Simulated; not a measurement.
# A Mg vacancy in spinel MgIn2S4, 55 atoms, charge −2, part 2 of 2

PAW. The steps go on from the part before.

### 4 The band

in.yaml reads:

```yaml
crystal:
  lattice:
    - [10.758524, 0.000000, 0.000000]
    - [0.000000, 10.758524, 0.000000]
    - [0.000000, 0.000000, 10.758524]
  atoms:
    - { symbol: In, position: [0.499692, 0.000239, 0.000265] }
    - { symbol: In, position: [0.750304, 0.250022, 0.006126] }
    - { symbol: In, position: [0.750066, 0.005883, 0.249862] }
    - { symbol: In, position: [0.998955, 0.500474, 0.005614] }
    - { symbol: In, position: [0.249847, 0.749661, 0.999830] }
    - { symbol: In, position: [0.999286, 0.006049, 0.499753] }
    - { symbol: In, position: [0.505115, 0.499632, 0.500033] }
    - { symbol: In, position: [0.243690, 0.249916, 0.499617] }
    - { symbol: In, position: [0.243873, 0.499804, 0.249389] }
    - { symbol: In, position: [0.506105, 0.250249, 0.250004] }
    - { symbol: In, position: [0.749933, 0.743699, 0.499573] }
    - { symbol: In, position: [0.249639, 0.000089, 0.749516] }
    - { symbol: In, position: [0.749604, 0.499649, 0.743632] }
    - { symbol: In, position: [0.000188, 0.744374, 0.249926] }
    - { symbol: In, position: [0.999896, 0.250307, 0.743970] }
    - { symbol: In, position: [0.500013, 0.750072, 0.749450] }
    - { symbol: S, position: [0.505256, 0.005455, 0.241798] }
    - { symbol: S, position: [0.743287, 0.243277, 0.243316] }
    - { symbol: S, position: [0.505410, 0.241996, 0.005368] }
    - { symbol: S, position: [0.741530, 0.005328, 0.005240] }
    - { symbol: S, position: [0.006890, 0.507281, 0.242299] }
    - { symbol: S, position: [0.244959, 0.744833, 0.241694] }
    - { symbol: S, position: [0.007752, 0.744949, 0.005073] }
    - { symbol: S, position: [0.243838, 0.507760, 0.004666] }
    - { symbol: S, position: [0.007611, 0.005417, 0.744325] }
    - { symbol: S, position: [0.244656, 0.242073, 0.744509] }
    - { symbol: S, position: [0.006644, 0.242742, 0.506843] }
    - { symbol: S, position: [0.244004, 0.005123, 0.507580] }
    - { symbol: S, position: [0.259945, 0.256229, 0.256104] }
    - { symbol: S, position: [0.489373, 0.493685, 0.256344] }
    - { symbol: S, position: [0.489367, 0.256259, 0.493450] }
    - { symbol: S, position: [0.260049, 0.493568, 0.493312] }
    - { symbol: S, position: [0.504809, 0.507904, 0.744448] }
    - { symbol: S, position: [0.741840, 0.744598, 0.744510] }
    - { symbol: S, position: [0.505047, 0.744490, 0.507585] }
    - { symbol: S, position: [0.741858, 0.506635, 0.506617] }
    - { symbol: S, position: [0.756383, 0.760052, 0.256159] }
    - { symbol: S, position: [0.993519, 0.989834, 0.256348] }
    - { symbol: S, position: [0.993520, 0.760473, 0.493562] }
    - { symbol: S, position: [0.756150, 0.989552, 0.493445] }
    - { symbol: S, position: [0.756210, 0.256266, 0.760052] }
    - { symbol: S, position: [0.993169, 0.493950, 0.760228] }
    - { symbol: S, position: [0.993580, 0.256760, 0.989621] }
    - { symbol: S, position: [0.755932, 0.493605, 0.989483] }
    - { symbol: S, position: [0.256661, 0.756841, 0.756525] }
    - { symbol: S, position: [0.492921, 0.993226, 0.757078] }
    - { symbol: S, position: [0.492946, 0.757134, 0.992820] }
    - { symbol: S, position: [0.256846, 0.993128, 0.992776] }
    - { symbol: Mg, position: [0.375092, 0.875202, 0.374906] }
    - { symbol: Mg, position: [0.374967, 0.374808, 0.875206] }
    - { symbol: Mg, position: [0.123308, 0.126709, 0.126206] }
    - { symbol: Mg, position: [0.874640, 0.875265, 0.874657] }
    - { symbol: Mg, position: [0.626183, 0.623284, 0.126602] }
    - { symbol: Mg, position: [0.626513, 0.126529, 0.623166] }
    - { symbol: Mg, position: [0.123008, 0.623318, 0.623042] }
  symmetry: { detect: false }
kpoints:
  mp_grid: { grid: [1, 1, 1], shift: [0.25, 0.25, 0.25] }
hamiltonian:
  xc: pbesol
total_charge: -2
scf:
  occupations: { method: fermi_dirac, width: 0.01 }
neb:
  images: 5
  f_tol: 0.06
  max_iterations: 90
  relax_end_points: true
  final_atoms:
    - { symbol: In, position: [0.499692, 0.000239, 0.000265] }
    - { symbol: In, position: [0.750304, 0.250022, 0.006126] }
    - { symbol: In, position: [0.750066, 0.005883, 0.249862] }
    - { symbol: In, position: [0.998955, 0.500474, 0.005614] }
    - { symbol: In, position: [0.249847, 0.749661, 0.999830] }
    - { symbol: In, position: [0.999286, 0.006049, 0.499753] }
    - { symbol: In, position: [0.505115, 0.499632, 0.500033] }
    - { symbol: In, position: [0.243690, 0.249916, 0.499617] }
    - { symbol: In, position: [0.243873, 0.499804, 0.249389] }
    - { symbol: In, position: [0.506105, 0.250249, 0.250004] }
    - { symbol: In, position: [0.749933, 0.743699, 0.499573] }
    - { symbol: In, position: [0.249639, 0.000089, 0.749516] }
    - { symbol: In, position: [0.749604, 0.499649, 0.743632] }
    - { symbol: In, position: [0.000188, 0.744374, 0.249926] }
    - { symbol: In, position: [0.999896, 0.250307, 0.743970] }
    - { symbol: In, position: [0.500013, 0.750072, 0.749450] }
    - { symbol: S, position: [0.505256, 0.005455, 0.241798] }
    - { symbol: S, position: [0.743287, 0.243277, 0.243316] }
    - { symbol: S, position: [0.505410, 0.241996, 0.005368] }
    - { symbol: S, position: [0.741530, 0.005328, 0.005240] }
    - { symbol: S, position: [0.006890, 0.507281, 0.242299] }
    - { symbol: S, position: [0.244959, 0.744833, 0.241694] }
    - { symbol: S, position: [0.007752, 0.744949, 0.005073] }
    - { symbol: S, position: [0.243838, 0.507760, 0.004666] }
    - { symbol: S, position: [0.007611, 0.005417, 0.744325] }
    - { symbol: S, position: [0.244656, 0.242073, 0.744509] }
    - { symbol: S, position: [0.006644, 0.242742, 0.506843] }
    - { symbol: S, position: [0.244004, 0.005123, 0.507580] }
    - { symbol: S, position: [0.259945, 0.256229, 0.256104] }
    - { symbol: S, position: [0.489373, 0.493685, 0.256344] }
    - { symbol: S, position: [0.489367, 0.256259, 0.493450] }
    - { symbol: S, position: [0.260049, 0.493568, 0.493312] }
    - { symbol: S, position: [0.504809, 0.507904, 0.744448] }
    - { symbol: S, position: [0.741840, 0.744598, 0.744510] }
    - { symbol: S, position: [0.505047, 0.744490, 0.507585] }
    - { symbol: S, position: [0.741858, 0.506635, 0.506617] }
    - { symbol: S, position: [0.756383, 0.760052, 0.256159] }
    - { symbol: S, position: [0.993519, 0.989834, 0.256348] }
    - { symbol: S, position: [0.993520, 0.760473, 0.493562] }
    - { symbol: S, position: [0.756150, 0.989552, 0.493445] }
    - { symbol: S, position: [0.756210, 0.256266, 0.760052] }
    - { symbol: S, position: [0.993169, 0.493950, 0.760228] }
    - { symbol: S, position: [0.993580, 0.256760, 0.989621] }
    - { symbol: S, position: [0.755932, 0.493605, 0.989483] }
    - { symbol: S, position: [0.256661, 0.756841, 0.756525] }
    - { symbol: S, position: [0.492921, 0.993226, 0.757078] }
    - { symbol: S, position: [0.492946, 0.757134, 0.992820] }
    - { symbol: S, position: [0.256846, 0.993128, 0.992776] }
    - { symbol: Mg, position: [0.375092, 0.875202, 0.374906] }
    - { symbol: Mg, position: [0.374967, 0.374808, 0.875206] }
    - { symbol: Mg, position: [0.123308, 0.126709, 0.126206] }
    - { symbol: Mg, position: [0.874640, 0.875265, 0.874657] }
    - { symbol: Mg, position: [0.626183, 0.623284, 0.126602] }
    - { symbol: Mg, position: [0.626513, 0.126529, 0.623166] }
    - { symbol: Mg, position: [-0.125000, 0.375000, 0.375000] }
```

Command:

```bash
> dft run in.yaml --threads 8 --pin off --max-ram 118750MiB --runs-dir r --events-out ev --progress --plain --backend cuda --devices 0,
```

From the report of the run (the log itself wasn't saved):

```csv
item,value
plane waves,24303
k points,1
bands,291
electrons,472
SCF iterations of the last step,6
free energy (eV),-130137.7428
E at zero smearing (eV),-130137.7428
Fermi energy (eV),6.750
largest force (eV/Å),0.029 on atom 39
```

Wall time 35 s (1 × NVIDIA GB300 Max-Q with 8 threads of Arm Neoverse-V2, shared host); peak host memory 2.7 GiB.

The converged band, image by image:

```csv
image,path (Å),energy (eV),Mg55: x,y,z (Å)
0,0.00,0.000,1.324,6.706,6.704
1,0.60,0.265,1.004,6.386,6.383
2,1.20,0.469,0.658,6.040,6.038
3,2.09,0.261,0.157,5.539,5.537
4,2.99,0.338,-0.320,5.062,5.060
5,3.89,0.423,-0.828,4.554,4.551
6,4.79,0.000,-1.327,4.055,4.052
```

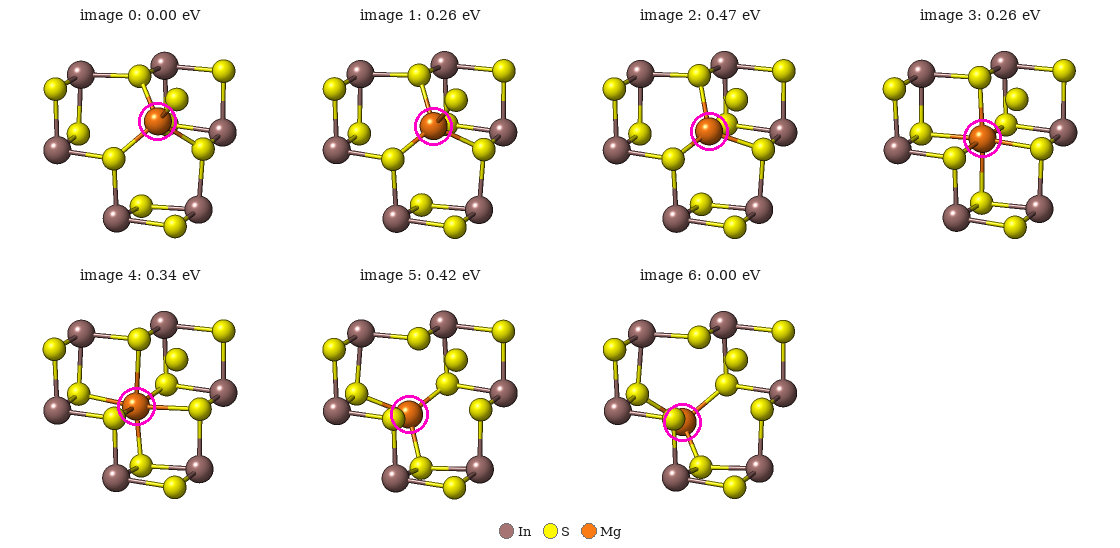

The atoms about the path in each image; Mg55 is ringed.

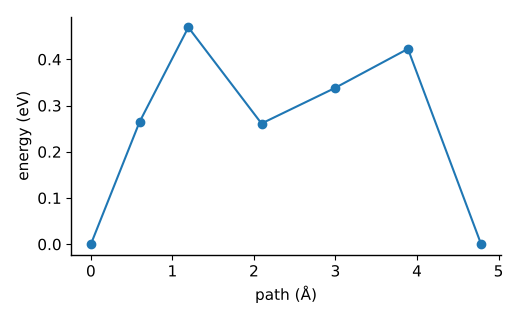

Energy along the path.

At the highest image the nearest atoms to Mg55 are S32 at 2.40 Å, S39 at 2.40 Å, S42 at 2.40 Å, S27 at 3.45 Å, S21 at 3.45 Å.

The barrier read from these images is 0.47 eV, at the single k point (¼, ¼, ¼) in a cell of 55 atoms.

### 5 HSE06 on the same atoms

in.yaml reads:

```yaml
crystal:
  lattice:
    - [10.758524, 0.000000, 0.000000]
    - [0.000000, 10.758524, 0.000000]
    - [0.000000, 0.000000, 10.758524]
  atoms:
    - { symbol: In, position: [0.499092, 0.999435, 0.999226] }
    - { symbol: In, position: [0.748912, 0.249053, 0.005754] }
    - { symbol: In, position: [0.748853, 0.005907, 0.248857] }
    - { symbol: In, position: [0.998917, 0.499390, 0.010827] }
    - { symbol: In, position: [0.249557, 0.749701, 0.993061] }
    - { symbol: In, position: [0.998939, 0.011068, 0.499117] }
    - { symbol: In, position: [0.510660, 0.499292, 0.499135] }
    - { symbol: In, position: [0.246030, 0.248957, 0.499085] }
    - { symbol: In, position: [0.246049, 0.499293, 0.248700] }
    - { symbol: In, position: [0.505768, 0.249137, 0.248901] }
    - { symbol: In, position: [0.748768, 0.746209, 0.499068] }
    - { symbol: In, position: [0.249508, 0.993299, 0.749507] }
    - { symbol: In, position: [0.748719, 0.499275, 0.746027] }
    - { symbol: In, position: [0.999197, 0.746347, 0.248814] }
    - { symbol: In, position: [0.999154, 0.249041, 0.746117] }
    - { symbol: In, position: [0.493122, 0.749826, 0.749509] }
    - { symbol: S, position: [0.504494, 0.004763, 0.241802] }
    - { symbol: S, position: [0.742787, 0.242956, 0.242784] }
    - { symbol: S, position: [0.504523, 0.242019, 0.004545] }
    - { symbol: S, position: [0.741721, 0.004718, 0.004512] }
    - { symbol: S, position: [0.007554, 0.507831, 0.249168] }
    - { symbol: S, position: [0.243616, 0.743793, 0.237589] }
    - { symbol: S, position: [0.005783, 0.742535, 0.004926] }
    - { symbol: S, position: [0.242172, 0.505979, 0.004873] }
    - { symbol: S, position: [0.005751, 0.005155, 0.742290] }
    - { symbol: S, position: [0.243588, 0.237823, 0.743577] }
    - { symbol: S, position: [0.007537, 0.249406, 0.507601] }
    - { symbol: S, position: [0.242171, 0.005112, 0.505773] }
    - { symbol: S, position: [0.260559, 0.255591, 0.255377] }
    - { symbol: S, position: [0.491573, 0.493070, 0.257147] }
    - { symbol: S, position: [0.491565, 0.257346, 0.492845] }
    - { symbol: S, position: [0.260607, 0.491053, 0.490823] }
    - { symbol: S, position: [0.504871, 0.506032, 0.742307] }
    - { symbol: S, position: [0.737608, 0.743772, 0.743555] }
    - { symbol: S, position: [0.504893, 0.742506, 0.505771] }
    - { symbol: S, position: [0.749020, 0.507725, 0.507534] }
    - { symbol: S, position: [0.755411, 0.760767, 0.255379] }
    - { symbol: S, position: [0.992820, 0.991844, 0.257172] }
    - { symbol: S, position: [0.990834, 0.760871, 0.490890] }
    - { symbol: S, position: [0.757069, 0.991793, 0.492838] }
    - { symbol: S, position: [0.755393, 0.255589, 0.760579] }
    - { symbol: S, position: [0.990804, 0.491111, 0.760657] }
    - { symbol: S, position: [0.992839, 0.257405, 0.991628] }
    - { symbol: S, position: [0.757059, 0.493039, 0.991600] }
    - { symbol: S, position: [0.254588, 0.754795, 0.754556] }
    - { symbol: S, position: [0.493521, 0.993804, 0.756278] }
    - { symbol: S, position: [0.493541, 0.756498, 0.993537] }
    - { symbol: S, position: [0.256201, 0.993748, 0.993530] }
    - { symbol: Mg, position: [0.372343, 0.872609, 0.372964] }
    - { symbol: Mg, position: [0.372354, 0.373157, 0.872399] }
    - { symbol: Mg, position: [0.123923, 0.126628, 0.126400] }
    - { symbol: Mg, position: [0.872911, 0.872585, 0.872350] }
    - { symbol: Mg, position: [0.626367, 0.624164, 0.126425] }
    - { symbol: Mg, position: [0.626395, 0.126635, 0.623941] }
    - { symbol: Mg, position: [0.061198, 0.561429, 0.561214] }
  symmetry: { detect: false }
kpoints:
  mp_grid: { grid: [1, 1, 1], shift: [0.25, 0.25, 0.25] }
hamiltonian:
  xc: hse06
total_charge: -2
scf:
  occupations: { method: fermi_dirac, width: 0.01 }
output:
  forces: true
  eigenvalues: true
  populations: true
  charged_corrections: { epsilon: 13 }
  eigenstates: { kpoints: [[0.25, 0.25, 0.25]], e_range: [-6.0, 6.0], localisation: true }
```

Command:

```bash
> dft run in.yaml --threads 8 --pin off --max-ram 118750MiB --runs-dir r --events-out ev --progress --plain --backend cuda --devices 0,
```

The log of this run was not kept. Its report gave:

```csv
item,value
plane waves,24303
k points,1
bands,291
electrons,472
SCF iterations,22
outer exchange loops,3
free energy (eV),-132012.4667
E at zero smearing (eV),-132012.4667
Fermi energy (eV),6.717
largest force (eV/Å),0.134 on atom 18
monopole term (eV),0.584
```

Wall time 25 s (1 × NVIDIA GB300 Max-Q with 8 threads of Arm Neoverse-V2, shared host); peak host memory 3.8 GiB.

Top filled level 5.158 eV, lowest empty level 8.270 eV: 3.11 eV apart at the single k point (¼, ¼, ¼).

Frontier states and how far they spread:

```csv
level (eV),spin,filling,atoms sharing it,main element,its share,largest atom
-0.24,both,2.00,16.5,S,0.91,S21 (0.15)
-0.24,both,2.00,26.7,S,0.92,–
-0.12,both,2.00,26.9,S,0.91,–
-0.10,both,2.00,17.8,S,0.91,S45 (0.13)
-0.10,both,2.00,17.8,S,0.91,S45 (0.13)
0.00,both,2.00,20.7,S,0.91,S18 (0.11)
0.00,both,2.00,20.7,S,0.91,S18 (0.11)
3.11,both,0.00,31.5,S,0.51,–
```

### 6 Results

What follows sums up all 2 parts.

```
                   level         time  top filled to lowest empty (eV)
      PBEsol, relaxation  5.6 s (GPU)                             2.21
                   HSE06   23 s (GPU)                             3.27
HSE06, at the band's top   25 s (GPU)                             3.11
```

```
                   quantity                             value
                 relaxation  4 recorded steps, 0.64 eV gained
              largest shift                      0.12 Å (In2)
barrier forwards, backwards                     0.47, 0.47 eV
                       jump                      Mg by 4.59 Å
            band iterations                                 5
    top less start by HSE06                           0.52 eV
```

**What this shows.** The relaxation lowers the energy by 0.64 eV; the largest shift is 0.12 Å (In2). The PBEsol barrier is 0.47 eV forwards and 0.47 eV back, about 18 times kT at 300 K, without charge corrections. The cell's size and k points aren't converged for it. The top is a first-order saddle. On the same two geometries HSE06 gives 0.52 eV. At the same k points, PBEsol gives a spacing 1.06 eV smaller than the 3.27 eV of HSE06. In a defect cell this spacing can involve defect levels, so it need not be the gap.
